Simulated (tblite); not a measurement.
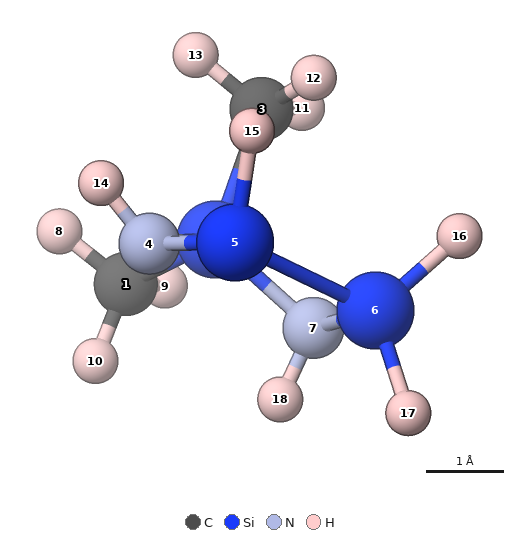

Fig. 1: The structure as given in the input (ball-and-stick view, seen at a tilt; atoms are numbered from 1 in the order of the input). Bond lengths as drawn: C–H 1.09 to 1.11 Å, C–Si 1.84 to 1.87 Å, H–N 1.01 to 1.02 Å, H–Si 1.47 to 1.50 Å, N–Si 1.71 to 1.72 Å and Si–Si 2.35 Å.

## Geometry relaxation, with input and output: C₂H₁₁N₂Si₃ (part 1 of 3)

- system: C₂H₁₁N₂Si₃, multiplicity 2, SMILES C[Si]1(C)N[SiH][SiH2]N1
- method: GFN2-xTB geometry optimisation, gas phase (tblite 0.8.0)

It belongs to a series of runs on one base structure; here: H removed from Si.

## Input
```
{"job": {"kind": "relax", "xc": "GFN2-xTB", "basis": "xTB"}, "charge": 0, "multiplicity": 2}
C     -1.697600    -1.185500     1.063200
Si    -0.382700    -0.178400     0.193000
C     -1.164300     0.818200    -1.143500
N      0.384700     0.806500     1.375600
Si     1.892200     1.354700     0.774600
Si     2.221600    -0.387400    -0.765400
N      0.805000    -1.270500    -0.394100
H     -2.461500    -0.520900     1.499700
H     -2.196700    -1.860900     0.360700
H     -1.286300    -1.788100     1.876400
H     -1.668700     0.167200    -1.876400
H     -0.458300     1.437900    -1.689800
H     -1.941400     1.490100    -0.722300
H     -0.210000     1.587700     1.607400
H      1.573200     2.629300     0.060200
H      2.163700     0.063600    -2.162200
H      3.393400    -1.239600    -0.437300
H      1.024900    -1.917500     0.368500
```

The first line tells a small driver script what to run in tblite; the rest is the geometry in Å.

Hardware: 1 CPU thread, shared host.

Launched with:
```bash
OMP_NUM_THREADS=1 python <driver script> task.json out
```

## The program's output
```
step      E/eV     max force
  0    -569.03907    1.894
  1    -569.21029    0.775
  2    -569.28019    0.639
  3    -569.32954    0.652
  4    -569.39441    0.643
  5    -569.45209    0.738
  6    -569.50899    0.500
  7    -569.54723    0.433
  8    -569.56989    0.383
  9    -569.58655    0.305
 10    -569.59674    0.245
 11    -569.60728    0.246
 12    -569.62001    0.281
 13    -569.63080    0.247
 14    -569.63722    0.294
 15    -569.64220    0.180
 16    -569.64738    0.205
 17    -569.65545    0.282
 18    -569.66383    0.279
 19    -569.67132    0.201
 20    -569.67812    0.187
 21    -569.68629    0.228
 22    -569.69412    0.235
 23    -569.70044    0.211
 24    -569.70583    0.165
 25    -569.71028    0.481
 26    -569.71718    0.250
 27    -569.72827    0.210
 28    -569.73615    0.298
 29    -569.73923    0.173
 30    -569.74296    0.184
 31    -569.74767    0.209
 32    -569.75376    0.213
 33    -569.75826    0.212
 34    -569.76371    0.315
 35    -569.76801    0.183
 36    -569.77336    0.148
 37    -569.77653    0.152
 38    -569.77908    0.105
 39    -569.78088    0.125
 40    -569.78270    0.121
 41    -569.78467    0.140
 42    -569.78758    0.136
 43    -569.79129    0.162
 44    -569.79532    0.151
 45    -569.79889    0.129
 46    -569.80171    0.178
 47    -569.80418    0.120
 48    -569.80741    0.134
 49    -569.81131    0.161
 50    -569.81594    0.194
 51    -569.82142    0.187
 52    -569.82567    0.136
 53    -569.82783    0.096
 54    -569.82878    0.081
 55    -569.82950    0.066
 56    -569.83043    0.072
 57    -569.83141    0.089
 58    -569.83260    0.102
 59    -569.83456    0.128
 60    -569.83714    0.135
 61    -569.83972    0.136
 62    -569.84148    0.117
 63    -569.84281    0.101
 64    -569.84438    0.124
 65    -569.84640    0.148
 66    -569.84887    0.175
 67    -569.85112    0.125
 68    -569.85323    0.127
 69    -569.85505    0.138
 70    -569.85696    0.128
 71    -569.85824    0.091
 72    -569.85891    0.050
 73    -569.85921    0.046
 74    -569.85944    0.051
 75    -569.85976    0.052
 76    -569.86019    0.052
 77    -569.86066    0.060
 78    -569.86091    0.045
 79    -569.86113    0.039
 80    -569.86125    0.030
 81    -569.86142    0.045
 82    -569.86161    0.054
 83    -569.86193    0.055
 84    -569.86219    0.048
 85    -569.86238    0.035
 86    -569.86253    0.025
 87    -569.86268    0.029
 88    -569.86283    0.033
 89    -569.86297    0.032
 90    -569.86310    0.028
 91    -569.86324    0.034
 92    -569.86342    0.040
 93    -569.86363    0.033
 94    -569.86384    0.041
 95    -569.86403    0.038
 96    -569.86420    0.030
 97    -569.86431    0.026
 98    -569.86439    0.021
 99    -569.86445    0.021
100    -569.86454    0.024
101    -569.86465    0.030
102    -569.86476    0.024
103    -569.86481    0.016
104    -569.86485    0.019
105    -569.86489    0.020
106    -569.86498    0.036
107    -569.86516    0.051
108    -569.86544    0.052
109    -569.86577    0.039
110    -569.86606    0.039
111    -569.86629    0.029
112    -569.86649    0.037
113    -569.86665    0.031
114    -569.86674    0.017
115    -569.86679    0.016
116    -569.86682    0.015
117    -569.86686    0.014
118    -569.86691    0.014
119    -569.86695    0.009
```

## Trajectory as extended XYZ (Å, eV, eV/Å), 27 of the 120 frames kept, from step=0 to step=119
```
18
Properties=species:S:1:pos:R:3:forces:R:3 step=0 energy=-569.03907
C    -1.6976   -1.1855    1.0632   -0.7420  -0.2450   0.4310
Si   -0.3827   -0.1784    0.1930   -1.2500  -0.9930   0.8110
C    -1.1643    0.8182   -1.1435   -1.1530   0.7050  -1.1420
N     0.3847    0.8065    1.3756   -0.7700   0.5420   0.2070
Si    1.8922    1.3547    0.7746    1.7370   0.3770  -0.6530
Si    2.2216   -0.3874   -0.7654    1.6420   0.8190   0.0790
N     0.8050   -1.2705   -0.3941    0.1960  -0.8960   0.5890
H    -2.4615   -0.5209    1.4997    0.3320  -0.4140  -0.2270
H    -2.1967   -1.8609    0.3607    0.1230   0.2250   0.2850
H    -1.2863   -1.7881    1.8764   -0.1430   0.1350  -0.2030
H    -1.6687    0.1672   -1.8764    0.2040   0.3620   0.2820
H    -0.4583    1.4379   -1.6898   -0.0310  -0.0010   0.0020
H    -1.9414    1.4901   -0.7223    0.4790  -0.4060  -0.2970
H    -0.2100    1.5877    1.6074   -0.1070  -0.0800   0.5380
H     1.5732    2.6293    0.0602    0.0960   0.0430   0.1170
H     2.1637    0.0636   -2.1622   -0.0600  -0.2580   0.0670
H     3.3934   -1.2396   -0.4373   -0.3020   0.1460  -0.2310
H     1.0249   -1.9175    0.3685   -0.2500  -0.0600  -0.6570
18
Properties=species:S:1:pos:R:3:forces:R:3 step=5 energy=-569.45209
C    -1.7628   -1.2304    1.1063    0.2900   0.2460  -0.1880
Si   -0.4488   -0.2202    0.2216    0.4510   0.3300  -0.0400
C    -1.1962    0.8236   -1.1854   -0.0830  -0.1100   0.0290
N     0.3830    0.8880    1.2951   -0.1740   0.2320  -0.1940
Si    1.9949    1.3855    0.7386   -0.5660   0.2790   0.3830
Si    2.3168   -0.3184   -0.7321   -0.1870  -0.3300  -0.1250
N     0.8691   -1.2250   -0.3472   -0.1370   0.0270   0.4020
H    -2.4942   -0.5479    1.5136   -0.1720  -0.1710   0.1280
H    -2.2284   -1.8797    0.3806   -0.1860  -0.1650   0.1430
H    -1.3088   -1.8084    1.8967   -0.2000  -0.1370   0.1210
H    -1.6912    0.1906   -1.9146   -0.0070   0.1120  -0.0880
H    -0.4599    1.4412   -1.6978   -0.0630  -0.1730   0.0780
H    -1.9418    1.4916   -0.7564    0.0080  -0.0330  -0.1260
H    -0.2245    1.5925    1.7118    0.4330  -0.3070  -0.0010
H     1.6087    2.6531    0.0809    0.2550   0.2710   0.0030
H     2.1615    0.0130   -2.1549    0.0690  -0.1140   0.0160
H     3.4019   -1.2488   -0.4718    0.2310  -0.0840  -0.0590
H     1.0118   -1.9940    0.3035    0.0390   0.1300  -0.4810
18
Properties=species:S:1:pos:R:3:forces:R:3 step=9 energy=-569.58655
C    -1.7738   -1.2375    1.1169   -0.0500  -0.0300   0.0510
Si   -0.4545   -0.2018    0.2278   -0.1980  -0.0870  -0.0110
C    -1.2192    0.8031   -1.2042   -0.0200   0.0030  -0.0120
N     0.3640    0.9813    1.2001   -0.0720  -0.0950   0.1760
Si    1.9894    1.4418    0.7593    0.0060  -0.0220  -0.2000
Si    2.3536   -0.3107   -0.7082   -0.0430   0.0280   0.0830
N     0.9028   -1.1648   -0.2669   -0.0910  -0.0700  -0.0970
H    -2.5430   -0.6004    1.5441    0.0830   0.0270  -0.0160
H    -2.2749   -1.9129    0.4272    0.1300   0.0760  -0.0030
H    -1.3642   -1.8395    1.9233    0.0400   0.0720  -0.0600
H    -1.7154    0.2167   -1.9674    0.0090  -0.1300   0.0000
H    -0.4669    1.4131   -1.6941    0.0860  -0.0730  -0.0130
H    -1.9531    1.4934   -0.8001   -0.0900   0.0040   0.0300
H    -0.1776    1.5640    1.8100   -0.0450   0.0930   0.1230
H     1.6899    2.7336    0.0974    0.2230   0.2050   0.0340
H     2.1750   -0.0489   -2.1482    0.0990  -0.0240   0.0350
H     3.4495   -1.2677   -0.5104   -0.0020   0.0860   0.0040
H     1.0097   -2.0567    0.1818   -0.0640  -0.0660  -0.1240
18
Properties=species:S:1:pos:R:3:forces:R:3 step=14 energy=-569.63722
C    -1.7815   -1.2379    1.1308    0.0200   0.0060   0.0100
Si   -0.4824   -0.2004    0.2347    0.1010   0.0730   0.0860
C    -1.2382    0.7917   -1.2130    0.0400  -0.0750   0.0550
N     0.3409    0.9889    1.2177   -0.0170   0.1900   0.0530
Si    1.9523    1.4650    0.7160    0.0080   0.0780   0.1090
Si    2.3396   -0.3121   -0.6864    0.0010   0.0170  -0.1210
N     0.8762   -1.1607   -0.2705    0.0140  -0.1830   0.0150
H    -2.5467   -0.6006    1.5575   -0.0230  -0.0080   0.0030
H    -2.2598   -1.9129    0.4303   -0.0260   0.0080   0.0020
H    -1.3601   -1.8357    1.9294    0.0470   0.0170   0.0340
H    -1.7167    0.1862   -1.9777    0.0240  -0.0070   0.0900
H    -0.4513    1.3711   -1.6921   -0.1130  -0.0090   0.0030
H    -1.9788    1.4877   -0.8190    0.0690  -0.0520  -0.1360
H    -0.1650    1.5691    1.8739    0.0570  -0.1870  -0.1750
H     1.8018    2.8265    0.1217    0.0080  -0.1080   0.0810
H     2.2184   -0.0787   -2.1342    0.0340   0.0160  -0.0810
H     3.4652   -1.2412   -0.5154   -0.0590   0.0540   0.1230
H     0.9773   -2.0996    0.0847   -0.1840   0.1700  -0.1530
18
Properties=species:S:1:pos:R:3:forces:R:3 step=18 energy=-569.66383
C    -1.7805   -1.2366    1.1420    0.0510   0.0430   0.0050
Si   -0.4731   -0.1913    0.2576   -0.1180  -0.0540  -0.1110
C    -1.2350    0.7681   -1.2034   -0.0390   0.0800  -0.0670
N     0.3456    1.0172    1.2110   -0.0490  -0.0730  -0.0560
Si    1.9546    1.4806    0.7203    0.2220  -0.1680   0.0200
Si    2.3291   -0.3010   -0.6988   -0.0480   0.0270   0.0240
N     0.8651   -1.1566   -0.2856   -0.0120   0.0650   0.0420
H    -2.5539   -0.6023    1.5650    0.0620  -0.0640   0.0060
H    -2.2576   -1.9095    0.4330    0.0760   0.0570   0.1090
H    -1.3458   -1.8294    1.9413   -0.0780   0.0300  -0.0380
H    -1.7129    0.1608   -1.9615    0.0210  -0.1900   0.0060
H    -0.4665    1.3531   -1.6952    0.1140  -0.0040  -0.0640
H    -1.9793    1.4763   -0.8575   -0.0970   0.0350   0.1130
H    -0.1696    1.5496    1.8868   -0.0300   0.0830   0.0690
H     1.8513    2.8450    0.1538   -0.0500   0.0390   0.0240
H     2.2468   -0.0878   -2.1532    0.0030   0.0110  -0.0550
H     3.4562   -1.2151   -0.4819   -0.0160   0.0160   0.1070
H     0.9165   -2.1149    0.0146   -0.0120   0.0670  -0.1360
18
Properties=species:S:1:pos:R:3:forces:R:3 step=23 energy=-569.70044
C    -1.7659   -1.2215    1.1650   -0.0480  -0.0210   0.0260
Si   -0.4875   -0.1653    0.2611    0.0030   0.0630   0.0790
C    -1.2504    0.7537   -1.2178   -0.0190  -0.0410   0.0040
N     0.3431    1.0517    1.1903   -0.0060   0.0350   0.0680
Si    1.9877    1.4670    0.7356   -0.1730   0.0100  -0.0060
Si    2.3060   -0.2854   -0.7204    0.1180  -0.0030   0.0120
N     0.8431   -1.1231   -0.2965    0.0040  -0.0680   0.0200
H    -2.5541   -0.6122    1.5888    0.0030   0.0780   0.0390
H    -2.2342   -1.8995    0.4615   -0.0040  -0.0520  -0.0350
H    -1.3386   -1.8164    1.9622    0.0690   0.0150   0.0380
H    -1.6970    0.0657   -1.9304   -0.0160   0.1230  -0.0190
H    -0.4637    1.3119   -1.7208   -0.1360  -0.0240  -0.0540
H    -2.0095    1.4611   -0.8916    0.0180  -0.0570  -0.1080
H    -0.1627    1.5361    1.9159    0.1580   0.0240  -0.1050
H     1.9255    2.8719    0.2290   -0.0370  -0.1540   0.1060
H     2.2961   -0.1048   -2.1889   -0.0170  -0.0280   0.0680
H     3.4349   -1.1644   -0.3923    0.0060  -0.0410   0.0070
H     0.8183   -2.1202   -0.1621    0.0750   0.1390  -0.1400
18
Properties=species:S:1:pos:R:3:forces:R:3 step=27 energy=-569.72827
C    -1.7689   -1.2182    1.1858    0.0480   0.0220  -0.0070
Si   -0.5007   -0.1463    0.2704    0.0320  -0.2010  -0.0520
C    -1.2662    0.7396   -1.2297   -0.0020  -0.0450   0.0160
N     0.3383    1.0773    1.1726   -0.0770  -0.0590   0.0530
Si    1.9859    1.4491    0.7478    0.1720  -0.0710   0.0280
Si    2.3228   -0.2764   -0.7195   -0.0800  -0.0490   0.0490
N     0.8451   -1.0903   -0.2871    0.0660  -0.0550   0.0250
H    -2.5561   -0.6068    1.6156    0.0310  -0.0320  -0.0350
H    -2.2260   -1.9086    0.4816   -0.0060   0.0670   0.0680
H    -1.3287   -1.8073    1.9841    0.0350   0.0720  -0.0290
H    -1.7004    0.0393   -1.9318   -0.1000  -0.0380  -0.0600
H    -0.4908    1.2870   -1.7555   -0.0080   0.0540  -0.0150
H    -2.0327    1.4456   -0.9330   -0.0660   0.0380  -0.0350
H    -0.1205    1.5505    1.9269   -0.0840   0.1000   0.0740
H     1.9484    2.8531    0.2986   -0.0210   0.1290   0.0010
H     2.3148   -0.1281   -2.1900    0.0430  -0.0210   0.0310
H     3.4329   -1.1576   -0.3436    0.0500  -0.0660  -0.0360
H     0.7941   -2.0953   -0.3047   -0.0320   0.1560  -0.0760
18
Properties=species:S:1:pos:R:3:forces:R:3 step=32 energy=-569.75376
C    -1.7527   -1.2029    1.2130    0.0100   0.0220  -0.0220
Si   -0.5040   -0.1323    0.2668   -0.0730   0.0520   0.0550
C    -1.2978    0.7102   -1.2547    0.0100  -0.0060   0.0640
N     0.3339    1.0952    1.1733   -0.0150  -0.0370   0.0250
Si    2.0053    1.4252    0.7800    0.0080   0.0100  -0.0200
Si    2.3318   -0.2806   -0.7164    0.0890   0.1330   0.1400
N     0.8495   -1.0682   -0.2835   -0.0390  -0.0270   0.0290
H    -2.5491   -0.6022    1.6423    0.0840   0.0110  -0.0190
H    -2.2153   -1.9035    0.5232    0.0240   0.0070   0.0560
H    -1.2936   -1.7750    2.0138    0.0080   0.0680  -0.0610
H    -1.7245   -0.0262   -1.9296   -0.0240   0.0510  -0.0170
H    -0.5277    1.2544   -1.7964   -0.0600  -0.0240  -0.0210
H    -2.0769    1.4211   -0.9950    0.0000  -0.0590   0.0170
H    -0.1010    1.5776    1.9431   -0.0770  -0.0800  -0.1370
H     1.9929    2.8601    0.4051    0.0060  -0.0060   0.0190
H     2.3673   -0.1637   -2.1878    0.0490  -0.0110  -0.0010
H     3.4306   -1.1499   -0.2792    0.0610  -0.0990  -0.0840
H     0.7224   -2.0330   -0.5297   -0.0620  -0.0060  -0.0210
18
Properties=species:S:1:pos:R:3:forces:R:3 step=37 energy=-569.77653
C    -1.7307   -1.1821    1.2193   -0.0380  -0.0050   0.0270
Si   -0.5041   -0.1209    0.2518    0.0340  -0.0380  -0.0570
C    -1.3274    0.6924   -1.2695   -0.0230   0.0130  -0.0080
N     0.3436    1.0666    1.1915   -0.0320   0.0470  -0.0630
Si    2.0154    1.4100    0.8188    0.0050   0.0080   0.1020
Si    2.3638   -0.2811   -0.6772    0.0260  -0.1430  -0.0430
N     0.8588   -1.0588   -0.2717    0.0340   0.0800  -0.0750
H    -2.5166   -0.5759    1.6515   -0.0230   0.0610   0.0480
H    -2.2070   -1.9008    0.5628    0.0140  -0.0430  -0.0220
H    -1.2465   -1.7272    2.0197    0.0180  -0.0130   0.0300
H    -1.7627   -0.0482   -1.9371    0.0500   0.0170   0.0420
H    -0.5734    1.2405   -1.8291   -0.0500  -0.0050  -0.0280
H    -2.1159    1.3922   -1.0114    0.0020   0.0040   0.0630
H    -0.1378    1.5951    1.8975   -0.0620   0.0010  -0.0300
H     1.9914    2.8503    0.4781    0.0360   0.0350  -0.0170
H     2.4169   -0.1854   -2.1567    0.0330   0.0480   0.0610
H     3.4509   -1.1975   -0.2845   -0.0380   0.0120  -0.0160
H     0.6724   -1.9629   -0.6655    0.0120  -0.0800  -0.0140
18
Properties=species:S:1:pos:R:3:forces:R:3 step=41 energy=-569.78467
C    -1.7293   -1.1760    1.2227    0.0500   0.0050   0.0000
Si   -0.5005   -0.1242    0.2408    0.0000  -0.0090   0.0020
C    -1.3347    0.6935   -1.2673    0.0030  -0.0090  -0.0130
N     0.3393    1.0661    1.1806   -0.0170   0.0410  -0.0330
Si    2.0211    1.4047    0.8446   -0.0430  -0.0370  -0.0480
Si    2.3762   -0.2925   -0.6673   -0.0250   0.0980   0.0590
N     0.8614   -1.0562   -0.2887   -0.0580  -0.1010  -0.0780
H    -2.5067   -0.5572    1.6599    0.0160  -0.0610  -0.0270
H    -2.2001   -1.9056    0.5708   -0.0290   0.0440   0.0570
H    -1.2327   -1.7144    2.0219   -0.0270   0.0060   0.0230
H    -1.7629   -0.0516   -1.9290   -0.0700  -0.0410  -0.0150
H    -0.5944    1.2403   -1.8433   -0.0020   0.0650   0.0070
H    -2.1241    1.3851   -0.9933   -0.0110   0.0100   0.0170
H    -0.1708    1.5929    1.8674    0.0060   0.0460  -0.0060
H     1.9968    2.8488    0.4884    0.0500  -0.0680   0.0150
H     2.4388   -0.1738   -2.1399    0.0360   0.0620  -0.0150
H     3.4530   -1.2160   -0.2914    0.0380  -0.0640   0.0420
H     0.6609   -1.9577   -0.6884    0.0820   0.0120   0.0130
18
Properties=species:S:1:pos:R:3:forces:R:3 step=46 energy=-569.80171
C    -1.7035   -1.1591    1.2437   -0.0080  -0.0220   0.0020
Si   -0.4970   -0.1328    0.2058   -0.0410   0.0080  -0.0330
C    -1.3687    0.6849   -1.2826   -0.0410  -0.0280   0.0210
N     0.3095    1.0871    1.1384   -0.0090  -0.0490  -0.0140
Si    2.0127    1.3627    0.8975    0.0690  -0.0120   0.0130
Si    2.4073   -0.3056   -0.6243    0.0240  -0.0790  -0.0720
N     0.8591   -1.0592   -0.3547    0.0620   0.1470   0.0800
H    -2.4760   -0.5343    1.6793    0.0160   0.0270  -0.0210
H    -2.1958   -1.9015    0.6261   -0.0140  -0.0330  -0.0010
H    -1.2014   -1.6764    2.0532    0.0240  -0.0060  -0.0050
H    -1.8061   -0.0797   -1.9196   -0.0570   0.0980  -0.0270
H    -0.6675    1.2580   -1.8863   -0.0330  -0.0630   0.0710
H    -2.1594    1.3606   -0.9675   -0.0050  -0.0590  -0.0490
H    -0.2179    1.6331    1.7981    0.0110  -0.0160  -0.0480
H     2.0422    2.8038    0.5557    0.0810   0.0230   0.0010
H     2.5185   -0.1241   -2.0917    0.0580   0.0420   0.0410
H     3.4615   -1.2800   -0.2664   -0.1140   0.0780   0.0250
H     0.6740   -1.9312   -0.8164   -0.0230  -0.0570   0.0140
18
Properties=species:S:1:pos:R:3:forces:R:3 step=50 energy=-569.81594
C    -1.6757   -1.1469    1.2611   -0.0410  -0.0130  -0.0290
Si   -0.5028   -0.1392    0.1698    0.0600  -0.0320   0.0590
C    -1.4141    0.6633   -1.2906   -0.0840   0.0110  -0.0120
N     0.2938    1.0822    1.1051    0.1200   0.0360  -0.0380
Si    2.0170    1.3164    0.9437   -0.0320  -0.0220   0.0380
Si    2.4279   -0.3255   -0.6023   -0.0550   0.1820   0.0390
N     0.8579   -1.0461   -0.4123   -0.0210   0.0020   0.0020
H    -2.4335   -0.4985    1.6878   -0.0060  -0.0040   0.0240
H    -2.1889   -1.9028    0.6783    0.0000  -0.0680   0.0250
H    -1.1537   -1.6343    2.0775   -0.0120  -0.0130  -0.0400
H    -1.8690   -0.0920   -1.9171   -0.0540  -0.0830  -0.1460
H    -0.7427    1.2520   -1.9056    0.0630  -0.0160  -0.0210
H    -2.2054    1.3199   -0.9569   -0.1280   0.1050   0.0690
H    -0.2645    1.6646    1.7067    0.0720  -0.0090  -0.0330
H     2.1187    2.7608    0.6304    0.0430   0.0130   0.0100
H     2.6236   -0.0596   -2.0400    0.0360   0.0040  -0.0640
H     3.4348   -1.3175   -0.2214    0.0590  -0.0990   0.0530
H     0.6680   -1.8904   -0.9257   -0.0180   0.0070   0.0630
```

The GFN2-xTB geometry optimisation behind this (18 atoms in its input) needed 1.2 s on one thread of Arm Neoverse V1, with a peak memory of 0.18 GiB. The machine was shared with other jobs.
